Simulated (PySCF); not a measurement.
# C$_{4}$H$_{13}$BOSi (SMILES CCCOBC[SiH3]): what the fields show

```xyz
20

C    -2.9337   -0.2033    1.9373
C    -2.2800    0.3101    0.6794
C    -0.8320    0.6985    1.1378
O    -0.1411    1.3553    0.0661
B     0.6856    0.8928   -0.8542
C     1.3093   -0.6215   -0.8316
Si    3.0316   -0.9162   -0.0870
H    -3.9981   -0.2768    1.9220
H    -2.5932    0.4041    2.7616
H    -2.6224   -1.2247    2.2219
H    -2.6971    1.2066    0.3393
H    -2.3392   -0.3606   -0.2017
H    -1.0249    1.3736    1.9609
H    -0.2596   -0.1927    1.5381
H     0.9440    1.6218   -1.8005
H     0.7131   -1.1986   -0.1134
H     1.2712   -0.8436   -1.8512
H     3.6868   -1.9396   -0.9383
H     2.6984   -1.4783    1.1648
H     3.9966    0.2648    0.0793
```

Geometry: GFN2-xTB, MD frame at 250 fs, 400 K.

Theory: PySCF 2.14.0, PBE0/pcSseg-1, SCF density, gas phase, non-relativistic.

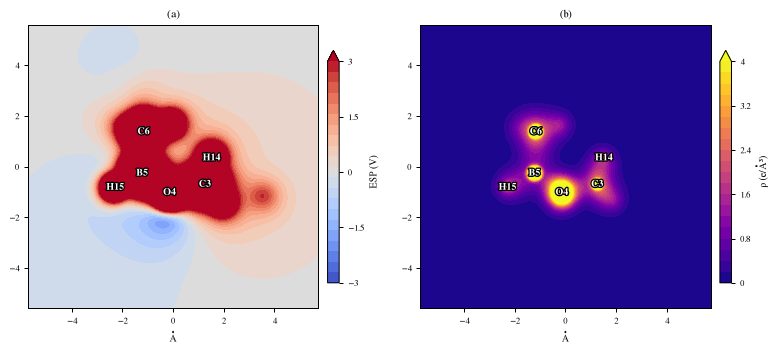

Figure 1. (a) molecular electrostatic potential; (b) electron density on the plane of atoms O4, B5 and C6.

What does the map show?

- Atoms in the plane: C, O, B and H.
- B–O (1.32 Å): the density is about 2.3 e/Å³ at the midpoint.
- C–O (1.43 Å): ρ is about 1.9 e/Å³ halfway, with its minimum of 1.6 e/Å³ about 0.5 Å from C.
- C–B (1.64 Å): ρ at the midpoint is about 1.2 e/Å³.
- In this plane, outside the dense part of the molecule, the potential is most negative (−1.7 V) near O4.

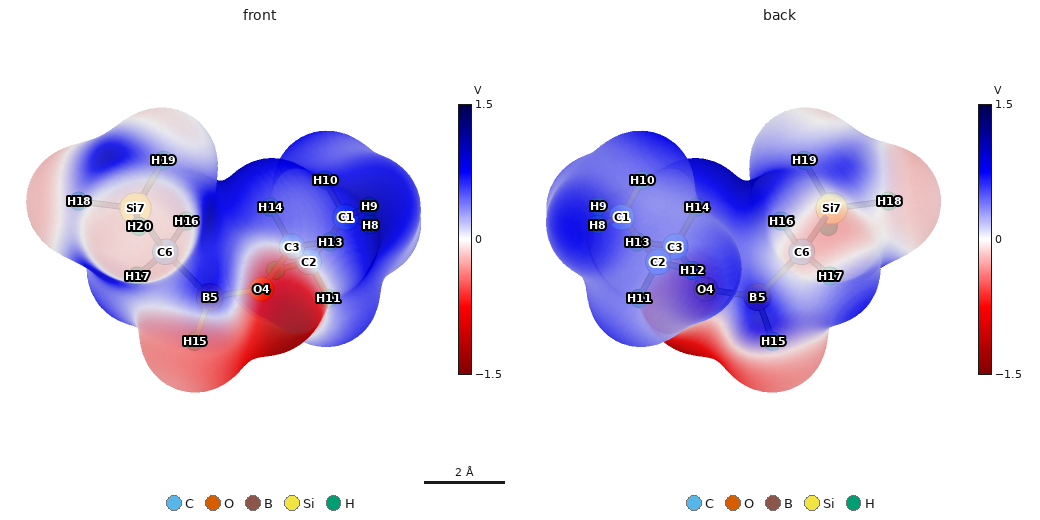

Figure 2. The electrostatic potential painted on the density surface at 0.002 e/bohr³, seen from the front and from behind; red is negative and blue positive.

Where is the surface potential most negative and most positive?

The most negative region (about −1.3 V) lies over O4, the most positive (about +1.1 V) over the H and Si atoms. O4 is a likely acceptor of a hydrogen bond.

How polar is the molecule by this calculation?

Its dipole moment is 2.23 D.

Timing: the PBE0/pcSseg-1 NMR shielding run behind this (20 atoms in its input) took 31 s of wall time on one thread of Arm Neoverse V2, with a peak memory of 0.85 GiB. The host was shared with other jobs, which can slow a run.
